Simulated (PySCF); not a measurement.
# GW calculation of C$_{2}$H$_{6}$NSi (charge +1)

The run: GW calculation of C$_{2}$H$_{6}$NSi, charge +1. Method and program: G0W0 (BLYP)/6-311+G**, RKS (PySCF 2.14.0).

The geometry comes from this level: GFN2-xTB.

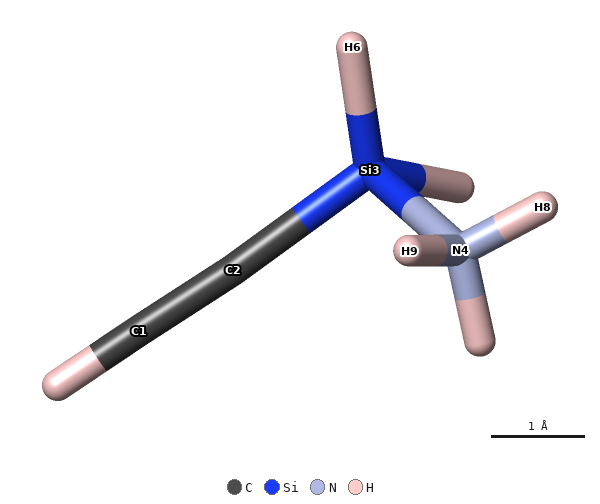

The structure as given in the input (stick view, seen at a tilt; atoms are numbered from 1 in the order of the input). Bond lengths as drawn: C–C 1.21 Å, C–H 1.05 Å, C–Si 1.83 Å, H–N 1.02 Å, H–Si 1.45 to 1.46 Å and N–Si 1.96 Å.

## Input file (input.py)
```python
# C#C[SiH2][NH3+]
from pyscf import gto, dft, gw

molecule = gto.M(
    atom='''
C     -1.722560     1.098510    -1.549220
C     -0.719020     0.819990    -0.941620
Si     0.864410     0.513270    -0.071450
N      0.345510    -1.057670     0.978000
H     -2.611680     1.320730    -2.070940
H      1.187200     1.439950     1.003070
H      1.932120    -0.060810    -0.876000
H      1.109780    -1.397070     1.563720
H     -0.443600    -0.848470     1.591720
H      0.057850    -1.828420     0.372730
''',
    verbose=3,
    charge=1,
    max_memory=1860,
    basis='6-311+g**',
)

mf = dft.RKS(molecule)
mf.xc = 'blyp'
mf.grids.level = 4
mf.conv_tol = 1e-10
mf.kernel()
if not mf.converged:
    mf = mf.newton().run(mf.mo_coeff, mf.mo_occ)

e_final = mf.e_tot
print('E = %.10f Eh' % e_final)

nocc = molecule.nelec[0]
orbs = list(range(max(0, nocc - 2), min(molecule.nao, nocc + 2)))
mygw = gw.GW(mf, freq_int='ac')
mygw.orbs = orbs
mygw.kernel()
print('orbital   mean field (eV)   quasiparticle (eV)')
for p in orbs:
    print('%4d %12.4f %12.4f' % (p + 1, mf.mo_energy[p] * 27.211386, mygw.mo_energy[p] * 27.211386))
```

Run on 1 thread of Arm Neoverse V1, 24 GiB of memory available, shared host.

Launched with:
```bash
OMP_NUM_THREADS=1 python input.py
```

## Log
```
converged SCF energy = -423.767681083739
E = -423.7676810837 Eh

WARN: GW QP energies may not be sorted from min to max

orbital   mean field (eV)   quasiparticle (eV)
  18     -11.6881     -14.6428
  19     -11.5400     -14.5739
  20      -6.7560      -3.9465
  21      -5.4559      -2.3457
```

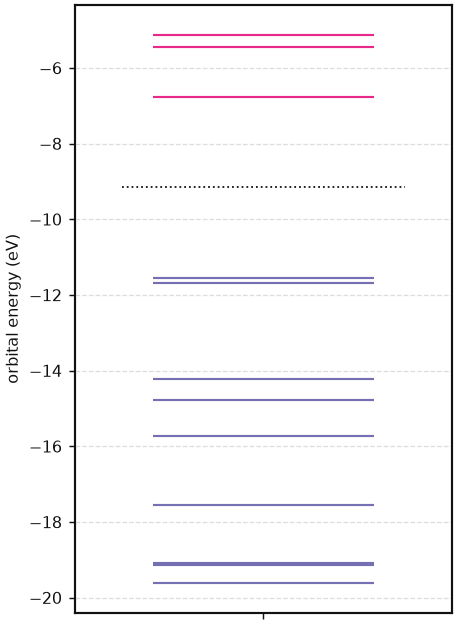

Orbital energies near the frontier; the dotted line parts filled from empty levels, and levels within 0.02 eV of each other stand side by side. Highest filled −11.54 eV, lowest empty −6.76 eV, 4.78 eV apart.

## Results in brief

```json
{"quantity": "outcome", "value": "converged"}
{"quantity": "total energy", "value": "−423.767681 hartree"}
{"quantity": "basis functions", "value": "132"}
{"quantity": "HOMO", "value": "−11.54 eV"}
{"quantity": "LUMO", "value": "−6.76 eV"}
{"quantity": "wall time", "value": "46 s"}
{"quantity": "peak memory", "value": "0.91 GiB"}
```

## Notes

Also noted for this run: dipole of an ion depends on the origin.
